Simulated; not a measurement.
# SnGe monolayer under uniaxial strain along a, the zigzag direction, with the width clamped

Wanted: the shifts of the zone-centre modes of SnGe monolayer with strain.

Calculated with an electronic-structure code; DFT PBEsol, scalar-relativistic, plane waves, PAW; PAW set soft_1.

## (1) Set-up

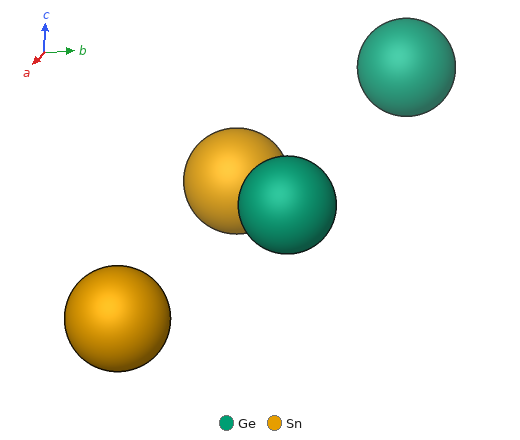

Start, viewed from a free direction; germanium teal, tin orange. 2×1×1 cells are drawn.

The cell holds 2 atoms: 1 Ge and 1 Sn. Cell: a = 4.350 Å, b = 4.350 Å, c = 25.300 Å, α = 90.0°, β = 90.0°, γ = 120.0°. Vacuum lies along c. The height across the vacuum is the one that the program set for its solve, not the one typed.

## (2) Relaxation

Harmonic phonons are second derivatives at a point where the forces vanish, and they are wanted at zero stress, so atoms and cell are relaxed first. The program lengthens the typed cell of 20.0 Å along the normal to 25.3 Å, as its cut-off of the electrostatics needs, and moves no atom.

Contents of input.yaml:

```yaml
crystal:
  lattice:
    - [4.35, 0.0, 0.0]
    - [-2.175, 3.76721, 0.0]
    - [0.0, 0.0, 20.0]
  atoms:
    - { symbol: Ge, position: [0.333333, 0.666667, 0.51875] }
    - { symbol: Sn, position: [0.666667, 0.333333, 0.48125] }
  periodic: [true, true, false]
kpoints:
  mp_grid: { grid: [9, 9, 1] }
hamiltonian:
  xc: pbesol
  pseudopotentials: { kind: paw, paw: { folder: soft_1 }, xc_functional: pbe }
scf:
  occupations: { method: gaussian, width: 0.01 }
output:
  forces: true
  stress: true
  eigenvalues: true
relax:
  adjacent_minimum: "off"
  f_tol: 0.005
  max_steps: 80
  cell: { stress_2d_tol: 0.02 }
```

Started as:

```sh
$ dft run input.yaml --threads 4 --pin off --max-ram 16384MiB --backend cpu --events-out ev --progress --plain --runs-dir out
```

Numbers of over 12 decimals in the logs are rounded to 6 here.

What it wrote:

```text
Warning: crystal.periodic: the lattice vector that does not repeat stood 0.000° off the slab's normal, 20.000 Å along it as the deck builds it. The run solves the slab on a vector along the normal, 25.300 Å long, with every atom where it was (on the deck's vector they left 19.25 Å outside them, and the widest stretch free of ions among them is 0.75 Å). A fractional position that the run reports is one of the run's ce [...]
Warning: the atoms were moved onto the symmetric positions of the space group found under crystal.symmetry.tolerance 1.0e-5 (fractional; no operation is sought that the atoms, as they stand in a round, miss by more than twice it, and no atom is moved by as much as it), and the run uses the moved positions. Before a round's move an operation carried an atom to 4.35e-6 Å from where it should land, the largest such dist [...]
crystal.periodic: the lattice vector that does not repeat stood 0.000° off the slab's normal, 20.000 Å along it as the deck builds it. The run solves the slab on a vector along the normal, 25.300 Å long, with every atom where it was (on the deck's vector they left 19.25 Å outside them, and the widest stretch free of ions among them is 0.75 Å). A fractional position that the run reports is one of the run's cell, which [...]
Engine: dft, aarch64-unknown-linux-gnu
Pseudopotentials: kind: paw
Pseudopotential: Ge, paw, valence charge 14, recommended cutoff 420 eV (normal), soft_1/Ge.paw
Pseudopotential: Sn, paw, valence charge 14, recommended cutoff 420 eV (normal), soft_1/Sn.paw
Functional definition: PBEsol
  exchange = pbesol_x
  correlation = pbesol_c
Crystal: 2 atoms, lattice volume = 414.600 Å³
Basis set: ecut = 420 eV, 8119 PW (Γ), exchange–correlation on 60×60×360 points (8 copies of the dense FFT grid, shifted against one another)
Bands: 18, of which v1, the nominal top of the filled ones, is band 14 counted from 1 (13 counted from 0)
Symmetry: 6 space group operations
Space group: P3m1 (ITA 156), of the structure as read, at distance tolerance 7.5e-5 Å
k-points: 12 of 81 (time reversal used)
Non-local potential: Ge, projectors of the file, l = 0: 2, l = 1: 2, l = 2: 3, l = 3: 1
Non-local potential: Sn, projectors of the file, l = 0: 2, l = 1: 2, l = 2: 2, l = 3: 1
PAW form: soft (Blöchl's): semilocal exchange-correlation on the pseudo side does not see the compensation charge
PAW frozen core: Ge, regenerated for the run's functional, and the local potential with it (the file was generated under x = pbe(κ = 0.804, μ = 0.219515), c = pbe(β = 0.066725))
PAW frozen core: Sn, regenerated for the run's functional, and the local potential with it (the file was generated under x = pbe(κ = 0.804, μ = 0.219515), c = pbe(β = 0.066725))
PAW one-centre angular grid: Ge, 590 points (default); XC on 64 Gauss nodes
PAW one-centre angular grid: Sn, 590 points (default); XC on 64 Gauss nodes
Initial density: superposition of atomic densities (neutral atoms: chi_scale 0, normalization atom)
Initial wavefunctions: pseudopotential atomic-orbital guess
Functional: x = pbesol(κ = 0.804, μ = 0.123457), c = pbesol(β = 0.046)
iter 1 solved again at ethr=2.54e-3 eV; its pass at ethr=3.10e-3 eV (dr2=7.11e-1 eV) is discarded
SCF iter   1: F=—  HF=-10202.363861 eV  |F-HF|=—  |Δ(HF+E_count)|=         —  Δρ=9.90e-3  dr2=7.23e-1  ethr=2.54e-3  ⟨swp⟩=1.0  Hψ=1893  notcnv=0
preconditioner: auto → Resta (q_TF=auto, 1.741 Å⁻¹)  ε∞=1.4  [insulator: Δε(μ)=0.212 eV  Ē_g=7.991 eV  σ=0.010 eV  W_gap=1.00  n_scr=44 (ndim 8)  ℏωp=5.2 eV  f_vac=0.781  D(μ)=0.00/eV (n_scr^D=0)  ε∞_Penn≈1.4  vacuum switching on, ρ_ref=4.6e-3 e/Å³]
SCF iter   2: F=—  HF=-10202.222933 eV  |F-HF|=—  |Δ(HF+E_count)|=   1.41e-1  Δρ=5.14e-3  dr2=3.06e-1  ethr=2.54e-3  ⟨swp⟩=4.7  Hψ=452  notcnv=0
preconditioner: auto → LDOS  [insulator: Δε(μ)=0.035 eV  Ē_g=7.796 eV  σ=0.010 eV  W_gap=0.99  n_scr=44 (ndim 8)  ℏωp=5.2 eV  f_vac=0.787  D(μ)=0.25/eV (n_scr^D=2)  ε∞_Penn≈1.4  β→1.0]
SCF iter   3: F=—  HF=-10202.187899 eV  |F-HF|=—  |Δ(HF+E_count)|=   3.50e-2  Δρ=2.41e-3  dr2=1.34e-1  ethr=1.09e-3  ⟨swp⟩=4.9  Hψ=614  notcnv=0
SCF iter   4: F=—  HF=-10202.168391 eV  |F-HF|=—  |Δ(HF+E_count)|=   1.95e-2  Δρ=5.03e-4  dr2=2.62e-3  ethr=4.79e-4  ⟨swp⟩=4.0  Hψ=447  notcnv=0  defer=1
SCF iter   5: F=—  HF=-10202.167881 eV  |F-HF|=—  |Δ(HF+E_count)|=   5.11e-4  Δρ=1.49e-4  dr2=6.39e-5  ethr=9.36e-6  ⟨swp⟩=5.2  Hψ=577  notcnv=0
SCF iter   6: F=—  HF=-10202.167929 eV  |F-HF|=—  |Δ(HF+E_count)|=   4.86e-5  Δρ=4.42e-5  dr2=6.90e-6  ethr=2.28e-7  ⟨swp⟩=2.8  Hψ=457  notcnv=0
SCF iter   7: F=—  HF=-10202.167931 eV  |F-HF|=—  |Δ(HF+E_count)|=   1.34e-6  Δρ=7.03e-6  dr2=1.55e-7  ethr=2.46e-8  ⟨swp⟩=2.8  Hψ=433  notcnv=0
SCF iter   8: F=-10202.167931 eV  HF=-10202.167931 eV  |F-HF|=3.34e-8  |Δ(HF+E_count)|=   3.17e-7  Δρ=1.79e-6  dr2=1.39e-8  ethr=3.57e-10  ⟨swp⟩=11.5  Hψ=1280  notcnv=0
SCF 1 converged in 8 iterations: F = -10202.167931 eV  dr2 = 1.39e-8
  greatest PAW one-centre occupation: 0.998 electrons in one spin orbital (limit 2), on the Ge atom at site 0 (counted from 0), in its partial waves of l = 2
relax step   1: F+E_penalty+E_count = -10202.16793095 eV  Δ(F+E_penalty+E_count) = +0.000e0 eV  max|allowed force component| = 7.414e-2 eV/Å  Δτ_max = 0.0000 Å  P = -0.671 N/m  Ω = 414.600 Å³  fix = [c, alpha, beta]  reactions: c -0.000 N/m  (8 SCF iters, dr2 threshold 1.00e-7 eV, accepted)
Crystal: 2 atoms, lattice volume = 408.366 Å³
Basis set: ecut = 420 eV, 7987 PW (Γ), exchange–correlation on 60×60×360 points (8 copies of the dense FFT grid, shifted against one another)
Initial density: handed on by an earlier stage of this run
Initial wavefunctions: those handed on with the density
iter 1 solved again at ethr=2.55e-6 eV; its pass at ethr=3.10e-3 eV (dr2=7.14e-4 eV) is discarded
SCF iter   1: F=—  HF=-10202.175337 eV  |F-HF|=—  |Δ(HF+E_count)|=         —  Δρ=3.24e-4  dr2=7.29e-4  ethr=2.55e-6  ⟨swp⟩=4.2  Hψ=1793  notcnv=0
preconditioner: auto → Resta (q_TF=auto, 1.745 Å⁻¹)  ε∞=1.4  [insulator: Δε(μ)=0.225 eV  Ē_g=7.815 eV  σ=0.010 eV  W_gap=1.00  n_scr=32 (ndim 8)  ℏωp=5.2 eV  f_vac=0.796  D(μ)=0.00/eV (n_scr^D=0)  ε∞_Penn≈1.4  vacuum switching on, ρ_ref=4.4e-3 e/Å³]
SCF iter   2: F=—  HF=-10202.175238 eV  |F-HF|=—  |Δ(HF+E_count)|=   9.89e-5  Δρ=1.55e-4  dr2=3.31e-4  ethr=2.55e-6  ⟨swp⟩=2.9  Hψ=352  notcnv=0
SCF iter   3: F=—  HF=-10202.175218 eV  |F-HF|=—  |Δ(HF+E_count)|=   2.05e-5  Δρ=9.83e-5  dr2=1.44e-4  ethr=1.18e-6  ⟨swp⟩=2.8  Hψ=364  notcnv=0
SCF iter   4: F=—  HF=-10202.175229 eV  |F-HF|=—  |Δ(HF+E_count)|=   1.11e-5  Δρ=3.69e-5  dr2=7.40e-6  ethr=5.15e-7  ⟨swp⟩=2.1  Hψ=246  notcnv=0
SCF iter   5: F=—  HF=-10202.175231 eV  |F-HF|=—  |Δ(HF+E_count)|=   2.17e-6  Δρ=1.03e-5  dr2=3.27e-7  ethr=2.64e-8  ⟨swp⟩=3.1  Hψ=412  notcnv=0
SCF iter   6: F=-10202.175231 eV  HF=-10202.175231 eV  |F-HF|=1.23e-8  |Δ(HF+E_count)|=   2.15e-7  Δρ=2.47e-6  dr2=3.70e-8  ethr=7.14e-10  ⟨swp⟩=9.7  Hψ=1130  notcnv=0
SCF 2 converged in 6 iterations: F = -10202.175231 eV  dr2 = 3.70e-8
relax step   2: F+E_penalty+E_count = -10202.17523103 eV  Δ(F+E_penalty+E_count) = -7.300e-3 eV  max|allowed force component| = 2.070e-2 eV/Å  Δτ_max = 0.0080 Å  P = -0.204 N/m  Ω = 408.366 Å³  energy of the carried Pulay correction = +6.690e-5 eV  fix = [c, alpha, beta]  reactions: c -0.000 N/m  (6 SCF iters, dr2 threshold 2.00e-7 eV, accepted)
Crystal: 2 atoms, lattice volume = 404.348 Å³
Basis set: ecut = 420 eV, 7903 PW (Γ), exchange–correlation on 60×60×360 points (8 copies of the dense FFT grid, shifted against one another)
iter 1 solved again at ethr=1.90e-6 eV; its pass at ethr=3.10e-3 eV (dr2=5.32e-4 eV) is discarded
SCF iter   1: F=—  HF=-10202.176363 eV  |F-HF|=—  |Δ(HF+E_count)|=         —  Δρ=2.49e-4  dr2=6.02e-4  ethr=1.90e-6  ⟨swp⟩=4.3  Hψ=1760  notcnv=0
preconditioner: auto → Resta (q_TF=auto, 1.748 Å⁻¹)  ε∞=1.4  [insulator: Δε(μ)=0.221 eV  Ē_g=7.833 eV  σ=0.010 eV  W_gap=1.00  n_scr=32 (ndim 8)  ℏωp=5.2 eV  f_vac=0.796  D(μ)=0.00/eV (n_scr^D=0)  ε∞_Penn≈1.4  vacuum switching on, ρ_ref=4.5e-3 e/Å³]
SCF iter   2: F=—  HF=-10202.176195 eV  |F-HF|=—  |Δ(HF+E_count)|=   1.68e-4  Δρ=1.41e-4  dr2=2.25e-4  ethr=1.90e-6  ⟨swp⟩=2.3  Hψ=347  notcnv=0
SCF iter   3: F=—  HF=-10202.176181 eV  |F-HF|=—  |Δ(HF+E_count)|=   1.34e-5  Δρ=8.88e-5  dr2=2.13e-4  ethr=8.02e-7  ⟨swp⟩=3.6  Hψ=412  notcnv=0
SCF iter   4: F=—  HF=-10202.176148 eV  |F-HF|=—  |Δ(HF+E_count)|=   3.36e-5  Δρ=2.43e-5  dr2=2.02e-6  ethr=7.61e-7  ⟨swp⟩=2.1  Hψ=255  notcnv=0
SCF iter   5: F=—  HF=-10202.176171 eV  |F-HF|=—  |Δ(HF+E_count)|=   2.35e-5  Δρ=6.32e-6  dr2=1.79e-7  ethr=7.21e-9  ⟨swp⟩=3.0  Hψ=425  notcnv=0
SCF iter   6: F=-10202.176171 eV  HF=-10202.176171 eV  |F-HF|=8.69e-9  |Δ(HF+E_count)|=   7.06e-8  Δρ=2.03e-6  dr2=1.28e-8  ethr=3.22e-10  ⟨swp⟩=9.8  Hψ=1193  notcnv=0
SCF 3 converged in 6 iterations: F = -10202.176171 eV  dr2 = 1.28e-8
relax step   3: F+E_penalty+E_count = -10202.17617121 eV  Δ(F+E_penalty+E_count) = -9.402e-4 eV  max|allowed force component| = 1.634e-2 eV/Å  Δτ_max = 0.0100 Å  P = +0.033 N/m  Ω = 404.348 Å³  energy of the carried Pulay correction = +1.106e-4 eV  fix = [c, alpha, beta]  reactions: c +0.000 N/m  (6 SCF iters, dr2 threshold 9.00e-8 eV, accepted)
[...]
relax step   4: F+E_penalty+E_count = -10202.17624479 eV  Δ(F+E_penalty+E_count) = -7.358e-5 eV  max|allowed force component| = 1.079e-3 eV/Å  Δτ_max = 0.0034 Å  P = +0.002 N/m  Ω = 405.040 Å³  energy of the carried Pulay correction = +1.030e-4 eV  fix = [c, alpha, beta]  reactions: c +0.000 N/m  (5 SCF iters, dr2 threshold 1.67e-8 eV, accepted)
Initial wavefunctions: pseudopotential atomic-orbital guess (no wavefunctions were taken with the density)
iter 1 solved again at ethr=8.14e-7 eV; its pass at ethr=3.10e-3 eV (dr2=2.28e-4 eV) is discarded
SCF iter   1: F=—  HF=-10202.176199 eV  |F-HF|=—  |Δ(HF+E_count)|=         —  Δρ=5.60e-6  dr2=3.84e-8  ethr=8.14e-7  ⟨swp⟩=5.2  Hψ=2386  notcnv=0
eigensolver tolerance schedule: the retry pair's looser diagonalisation over-reported the residual by 5940.49 of it (diagonalisation noise at an unbounded share of the residual, at the tolerance the schedule requests for it); recorded, not acted on — ethr = c·dr2/N_el stays at c = 1.0e-1
preconditioner: auto → Resta (q_TF=auto, 1.748 Å⁻¹)  ε∞=1.4  [insulator: Δε(μ)=0.217 eV  Ē_g=7.824 eV  σ=0.010 eV  W_gap=1.00  n_scr=32 (ndim 8)  ℏωp=5.2 eV  f_vac=0.796  D(μ)=0.00/eV (n_scr^D=0)  ε∞_Penn≈1.4  vacuum switching on, ρ_ref=4.4e-3 e/Å³]
SCF iter   2: F=—  HF=-10202.176143 eV  |F-HF|=—  |Δ(HF+E_count)|=   5.64e-5  Δρ=3.47e-6  dr2=2.60e-8  ethr=1.37e-10  ⟨swp⟩=4.9  Hψ=696  notcnv=0
SCF iter   3: F=—  HF=-10202.176143 eV  |F-HF|=—  |Δ(HF+E_count)|=  6.44e-10  Δρ=1.48e-6  dr2=1.02e-8  ethr=9.27e-11  ⟨swp⟩=2.0  Hψ=324  notcnv=0
SCF iter   4: F=—  HF=-10202.176143 eV  |F-HF|=—  |Δ(HF+E_count)|=   3.16e-9  Δρ=7.99e-7  dr2=1.35e-8  ethr=3.65e-11  ⟨swp⟩=4.0  Hψ=427  notcnv=0
SCF iter   5: F=—  HF=-10202.176143 eV  |F-HF|=—  |Δ(HF+E_count)|=   1.90e-9  Δρ=3.16e-7  dr2=4.64e-10  ethr=3.65e-11  ⟨swp⟩=2.1  Hψ=272  notcnv=0
SCF iter   6: F=—  HF=-10202.176143 eV  |F-HF|=—  |Δ(HF+E_count)|=  6.55e-11  Δρ=5.62e-8  dr2=1.03e-11  ethr=1.66e-12  ⟨swp⟩=3.6  Hψ=466  notcnv=0
SCF iter   7: F=-10202.176143 eV  HF=-10202.176143 eV  |F-HF|=1.09e-11  |Δ(HF+E_count)|=  3.64e-11  Δρ=1.62e-8  dr2=1.38e-12  ethr=1.00e-12  ⟨swp⟩=9.5  Hψ=1336  notcnv=0
SCF 5 converged in 7 iterations: F = -10202.176143 eV  dr2 = 1.38e-12
relax step   5: F+E_penalty+E_count = -10202.17614258 eV  Δ(F+E_penalty+E_count) = +1.022e-4 eV  max|allowed force component| = 1.084e-3 eV/Å  Δτ_max = 0.0000 Å  P = +0.002 N/m  Ω = 405.040 Å³  fix = [c, alpha, beta]  reactions: c +0.000 N/m  stress off target by 1.74e-3 N/m on what of the cell is left free  SCF on the basis re-selected at this cell (its energy is not comparable with the rows above)  (7 SCF iters)
basis re-selected at this cell: Δ(F+E_penalty+E_count) = +1.022e-4 eV, ΔP = -0.000 N/m vs the last step (what re-selecting the basis moved, of the pressure what is left beyond the Pulay correction that the steps carried, after the strain that the cell walked since its last selection, with what the two solves' SCF thresholds leave and, on support functions, any second-order correction that the steps lacked; it is no m [...]
SCF converged after 7 iterations
Free energy (F): -10202.176143 eV
Harris-Foulkes:  -10202.176143 eV  (|F-HF|=1.09e-11)
Internal energy: -10202.176143 eV  (E = F + TS)
E sigma→0 (E₀):  -10202.176143 eV
Fermi energy:    -4.412114 eV
--- Per-component energies (eV) ---
  E_band       = -614.616417
  E_kinetic    = 259.449428
  E_local      = -28279.141828  (includes V_loc(G=0)·N_el)
  E_nonlocal   = 364.256738
  E_hartree    = 13897.643379
  E_xc         = -194.418477
  E_vxc        = -143.561378  (∫ρ·V_xc dr)
  E_paw        = -6265.843472  (= ΣΔE_a)
  E_vpaw       = -610.906558  (= ΣTr[D̂ρ^β])
  E_aug_tail   = 0.000310  (compensation charges beyond the density's cutoff)
  E_ewald      = 10014.675001
  E_core_change = 1.202777  (= ΣΔE_core)
  E_smearing   = -0.000000  (= −TS)
  E_closure    = 0.000000  (closes the sum)
  Σ components = -10202.176143   (vs F -10202.176143, Δ=0.00e0)
--- Forces (eV/Å), atoms counted from 1 ---
  atom   1  Ge    -0.00000000    -0.00000000     0.00108353
  atom   2  Sn    -0.00000000     0.00000000    -0.00108387
  max |Σ_I F_I| component: 3.41e-7 eV/Å
--- 2D stress c σ (N/m, compression-positive) ---
        0.001743      -0.000000       0.000000
       -0.000000       0.001743       0.000000
        0.000000       0.000000       0.000000
  P = ½ c Tr σ = 0.0017 N/m
--- Band table (eV; the first three rows and the last of 12) ---
  k-point 0: bands = [... 10 lower, -14.8334, -7.7236, -4.7237, -4.7237, -4.0297, -2.1606, -0.7525, -0.7525]
  k-point 1: bands = [... 10 lower, -14.7119, -7.8584, -5.8311, -4.9735, -2.9402, -2.1123, -0.8742, -0.3082]
  k-point 2: bands = [... 10 lower, -14.3537, -8.6726, -6.3249, -5.4679, -2.7013, -2.1617, -0.3015, 0.3111]
  k-point 11: bands = [... 10 lower, -12.4746, -11.5777, -7.7419, -4.5206, -4.3036, -0.3657, 1.1123, 1.1810]
--- Relaxed structure (4 steps of the walk, 4 accepted, 1 SCFs on fresh bases) ---
  F+E_penalty+E_count = -10202.17614258 eV   max|allowed force component| = 1.084e-3 eV/Å   (the final SCF, on the basis selected at the relaxed cell)
  cell:  # Å, volume = 405.0398 Å³
    - [4.299553, 0, 0]
    - [-2.149776, 3.723522, 0]
    - [0, 0, 25.3]
  atoms:
    - { symbol: Ge, position: [0.333333, 0.666667, 0.410026] }
    - { symbol: Sn, position: [0.666667, 0.333333, 0.380488] }
```

Wall time 16 s (4 threads of Arm Neoverse V1, shared host); peak memory 0.67 GiB.

Relaxation path:

```
step  energy less that of the first step (eV)  largest force component (eV/Å)  volume (Å³)
   1                                   0.0000                          0.0741       414.60
   2                                  -0.0073                          0.0207       408.37
   3                                  -0.0082                          0.0163       404.35
   4                                  -0.0083                          0.0011       405.04
  5*                                  -0.0082                          0.0011       405.04
```

Relaxation steps marked * repeat the geometry before them on a plane-wave basis chosen anew for their cell, so energy and pressure can jump there.

Forces are held to the 6 operations that the run works with; a distortion that breaks them can't arise in this run.

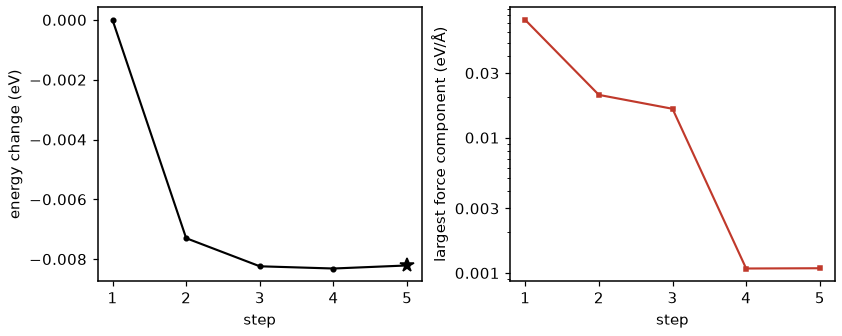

Energy and largest force along the relaxation. Stars mark steps on a basis chosen anew.

```
cell as run  before  after  change
      a (Å)   4.350  4.300  -1.2 %
      b (Å)   4.350  4.300  -1.2 %
```

Final coordinates:

```
Ge Sn
1.0
     4.29955    0.00000    0.00000
    -2.14978    3.72352    0.00000
     0.00000    0.00000   25.30000
Ge Sn
1 1
Direct
  0.33333 0.66667 0.41003
  0.66667 0.33333 0.38049
```

Numbers from this step:

| Quantity | Value |
| --- | --- |
| gap on the k-mesh | 0.2170 eV |
| area per atom | 8.005 Å² |

The relaxation ends with a largest force component of 0.0011 eV/Å.

## (3) Tight relaxation

Phonons need small forces and stress, so the relaxation is finished with tight tolerances on 9×9×1 k points.

input.yaml, the sections that differ from step 2:

```yaml
crystal:
  lattice:
    - [4.299552557, 0.0, 0.0]
    - [-2.1497762785, 3.7235217393, 0.0]
    - [0.0, 0.0, 25.3]
  atoms:
    - { symbol: Ge, position: [0.3333333333, 0.6666666667, 0.410026041] }
    - { symbol: Sn, position: [0.6666666667, 0.3333333333, 0.380487793] }
  periodic: [true, true, false]
output:
  forces: true
  stress: true
  eigenvalues: true
  write_density: true
  write_potential: true
  elf: true
  volumetric_format: npy
relax:
  adjacent_minimum: "off"
  f_tol: 0.001
  max_steps: 60
  cell: { stress_2d_tol: 0.002 }
# kpoints, hamiltonian, scf: as in step 2
```

What it wrote:

```text
[...]
Crystal: 2 atoms, lattice volume = 405.040 Å³
Basis set: ecut = 420 eV, 7903 PW (Γ), exchange–correlation on 60×60×360 points (8 copies of the dense FFT grid, shifted against one another)
Bands: 18, of which v1, the nominal top of the filled ones, is band 14 counted from 1 (13 counted from 0)
Symmetry: 6 space group operations
[...]
k-points: 12 of 81 (time reversal used)
[...]
k-point 11: bands = [... 10 lower, -12.4735, -11.5765, -7.7406, -4.5207, -4.3037, -0.3662, 1.1136, 1.1809]
--- Relaxed structure (2 steps of the walk, 2 accepted, 1 SCFs on fresh bases) ---
[...]
cell:  # Å, volume = 405.0380 Å³
    - [4.299543, 0, 0]
    - [-2.149772, 3.723514, 0]
    - [0, 0, 25.3]
  atoms:
    - { symbol: Ge, position: [0.333333, 0.666667, 0.410037] }
    - { symbol: Sn, position: [0.666667, 0.333333, 0.380477] }
[key lines of the parts left out:]
SCF converged after 11 iterations
Free energy (F): -10202.176143 eV
Fermi energy:    -4.412238 eV
P = ½ c Tr σ = 0.0002 N/m
```

Elapsed: 11 s, on 4 threads; peak memory 0.66 GiB; 39 s of CPU time.

Little changed from the start: no atom moved by 0.005 Å and no cell edge by 0.1 %.

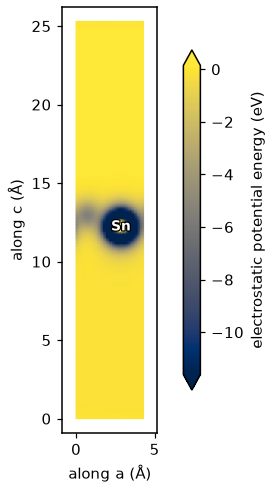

Electrostatic potential energy in the ac plane at fractional y = 0.333, with atoms of Sn within 0.2 Å of it. With pseudopotentials it is smooth inside the atoms' cores, unlike the true potential.

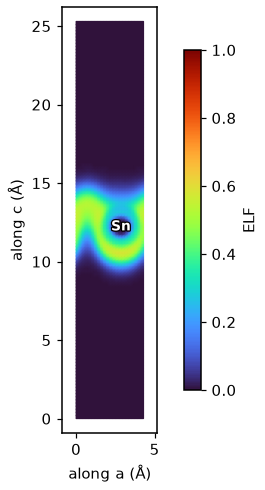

ELF in the ac plane at fractional y = 0.333, with atoms of Sn within 0.2 Å of it. It is the smooth field of the valence electrons, not physical close to the nuclei.

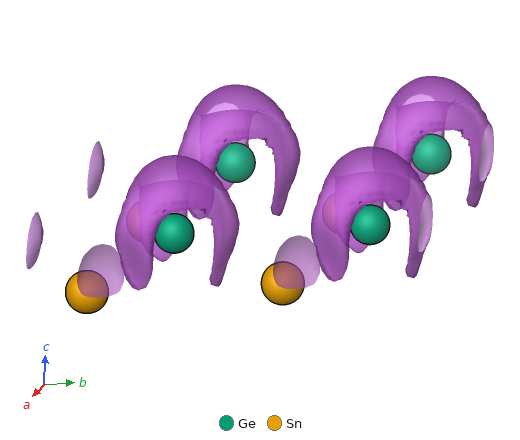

Surface of ELF = 0.63. 2×2×1 cells are drawn.

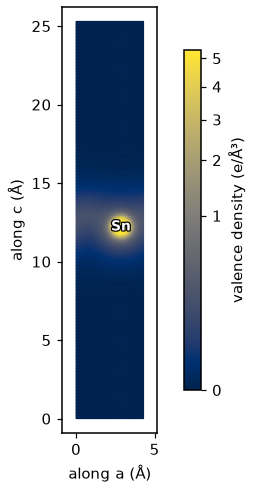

Valence density in the ac plane at fractional y = 0.333, with atoms of Sn within 0.2 Å of it. It is the smooth field of the valence electrons, not physical close to the nuclei. The colour scale is stretched toward low values.

The largest force component left is 0.75 meV/Å, within the tolerances set.

[end of part 1 of 2]

[Logs are printed without paths, hosts, clocks, repeated set-up lines and the standing remarks that a program may print on its own settings, such as how far it seeks lower states.]

[Hosts, paths, dates, database ids (printed as entryN), source tags and the programs' standing remarks are cut or masked in the printed files.]
